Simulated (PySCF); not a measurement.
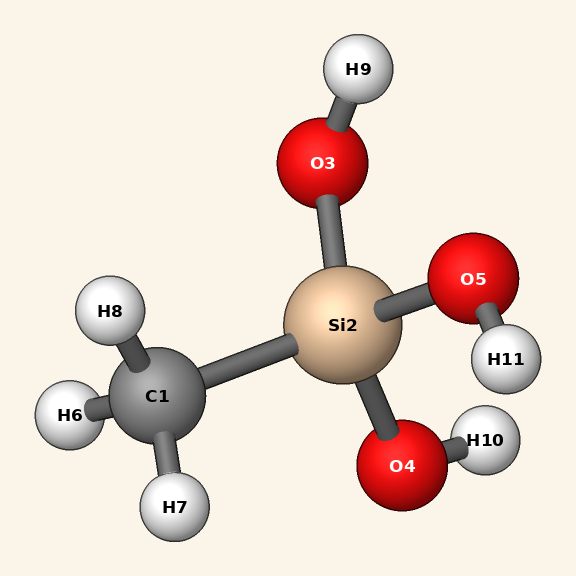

The computed structure is the end point of a PBE0-D3(BJ)/def2-TZVP optimisation. No frequency run is at hand to confirm it as a minimum. Properties computed with GIAO WP04/pcSseg-2 NMR shielding, non-relativistic, IEF-PCM chloroform (PySCF 2.14.0). Principal shieldings σ11 ≤ σ22 ≤ σ33, span Ω = σ33 − σ11, skew κ = 3(σiso − σ22)/Ω.

Give the shielding tensors of the Si atoms.

| atom | σ11 | σ22 | σ33 | σiso | Ω | κ |
| --- | --- | --- | --- | --- | --- | --- |
| Si2 | 354.2 | 368.2 | 410.2 | 377.6 | 56.0 | 0.50 |

Shieldings and span in ppm.

Timing: the WP04/pcSseg-2 NMR shielding run behind this (11 atoms in its input) needed 30 s of wall time on one thread of Arm Neoverse V1, with a peak memory of 1.1 GiB. The host was shared with other jobs.
